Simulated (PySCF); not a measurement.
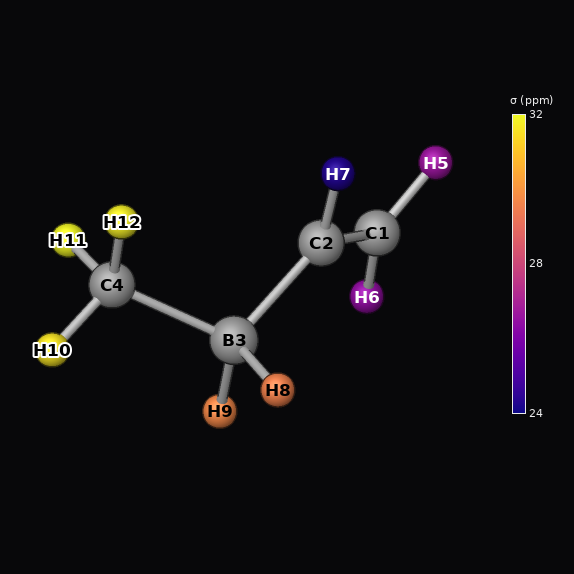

Atoms are coloured by their isotropic NMR shieldings (H only, the others grey). Charge −1, singlet. The geometry was computed by an optimisation with PBE0-D3(BJ)/def2-SVP. No frequency run is at hand to confirm it as a minimum. Properties computed with GIAO PBE0/pcSseg-1 NMR shielding, non-relativistic, gas phase (PySCF 2.14.0).

> Which H atom is the most shielded (lowest chemical shift)?

H11 (31.93 ppm).

> Which H atom is the least shielded (highest chemical shift)?

H7 (24.25 ppm).

> How wide is the range of H shifts?

7.68 ppm.

Give the isotropic NMR shieldings of the H atoms atom by atom.

| atom | σ (ppm) |
| --- | --- |
| H5 | 26.68 |
| H6 | 26.44 |
| H7 | 24.25 |
| H8 | 29.54 |
| H9 | 29.70 |
| H10 | 31.62 |
| H11 | 31.93 |
| H12 | 31.79 |

The PBE0/pcSseg-1 NMR shielding run behind this (12 atoms in its input) took 6.4 s of wall time on one thread (processor not recorded).
